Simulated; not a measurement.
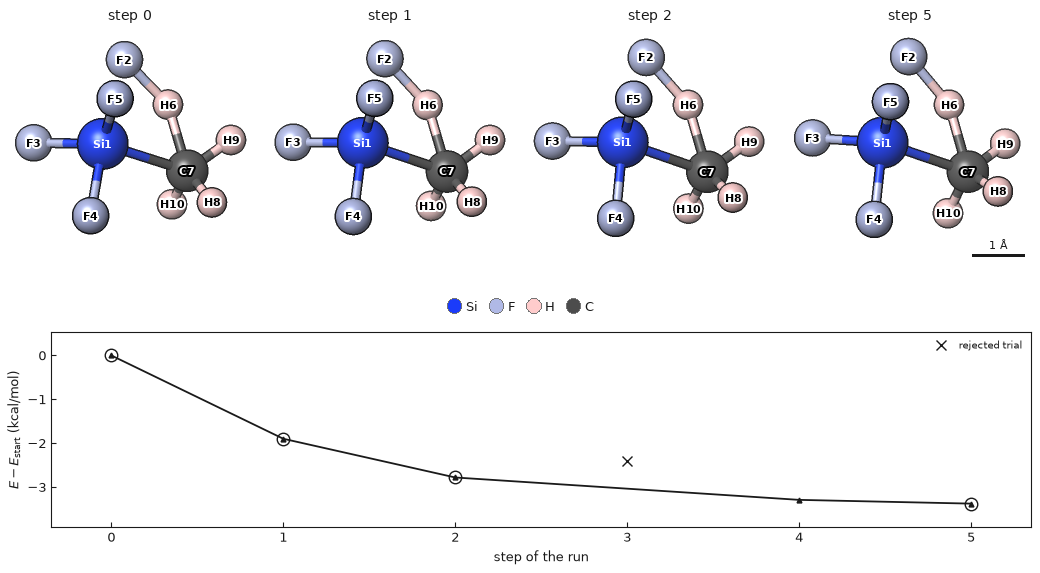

Frames of a constrained relaxation of CH$_{4}$F$_{4}$Si, marked on the history of the run. The picture is a ball-and-stick view, seen from a free direction.

The reaction that was planned forms Si1–C7, F2–H6 and breaks Si1–F2, H6–C7 (atoms numbered from 1 in input order).

Computed with RKS PBE0-D4/def2-SVP. Set-up: held fixed: the distance between atoms 1 (Si) and 7 (C), the distance between atoms 2 (F) and 6 (H), the distance between atoms 1 (Si) and 2 (F), the distance between atoms 6 (H) and 7 (C), counting from 1; force threshold 0.04 eV/Å; at most 150 steps.

Question: What happens along the run?

Answer: H9 moves most after the best rigid fit: 0.30 Å. Largest moves by element: H 0.30 Å, F 0.21 Å, Si 0.04 Å, C 0.03 Å. Among the contacts that change: Si1–F3 1.583 → 1.602 Å, Si1–F4 1.608 → 1.623 Å, C7–H10 1.088 → 1.098 Å, C7–H9 1.105 → 1.113 Å. Bond angles that change, for instance: H6–C7–H8 141.3° → 124.7°, H6–C7–H10 111.4° → 123.1°, F4–Si1–C7 97.2° → 89.8°. Over 4 accepted moves (5 points after the start) the energy falls by 3.38 kcal/mol. Largest force component left free by the constraints: 0.86 eV/Å at the start, 0.0068 eV/Å at the end. The line search rejected the trial step at point 3 of the run, counted from 0. Cost: 17 s on 8 threads of Intel Xeon @ 2.50GHz, with other jobs on the host. From step 0 to 1: F4 moves most (0.07 Å), energy −1.90 kcal/mol. From step 1 to 2: H9 moves most (0.11 Å), energy −0.88 kcal/mol. From step 2 to 5: H atoms move most (0.16 Å), energy −0.60 kcal/mol.

```
step  E − E(0), kcal/mol  largest force component, eV/Å      note
   0                0.00                         0.8592          
   1               -1.90                         0.4243          
   2               -2.78                         0.2546          
   3               -2.41                         0.5786  rejected
   4               -3.29                         0.0609          
   5               -3.38                         0.0068
```
